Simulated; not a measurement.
# Which axis? Three views of GeCl₂

GeCl₂ in the hexagonal space group P6̄m2, with a = 3.703 Å and c = 7.348 Å. This is the relaxed structure, by PBEsol.

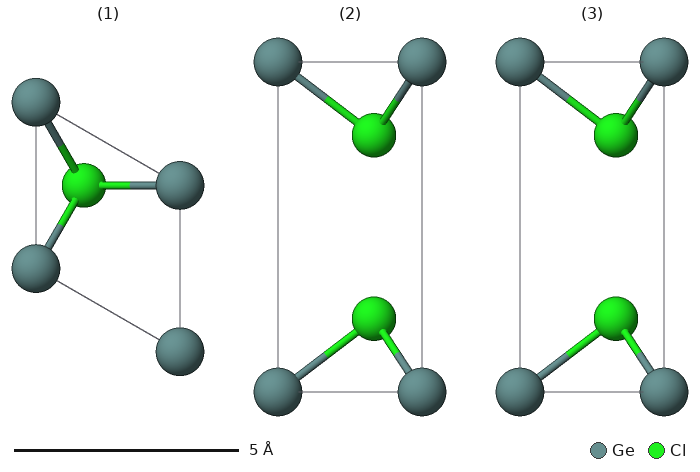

## Read from the plot

1. Which panel looks down c?

## Answers

1. Panel (1). Down c the outline of a hexagonal cell is a rhombus with angles of 60° and 120°, 3.70 Å on a side. The other two show rectangles of 3.21 by 7.35 Å, since a and b make an angle of 120° and so one of them is seen foreshortened.

Atoms that lie behind one another merge in such a view: the 10 balls drawn show at 6 places down a, 6 places down b and 5 places down c.

The structure was constructed for the calculation and doesn't come from an experiment.

Run time: 6.9 s on 4 threads of Arm Neoverse V1, shared host (cell relaxation, PBEsol, GeCl2, 3 atoms, k-mesh 6×6×4, cutoff 420 eV).
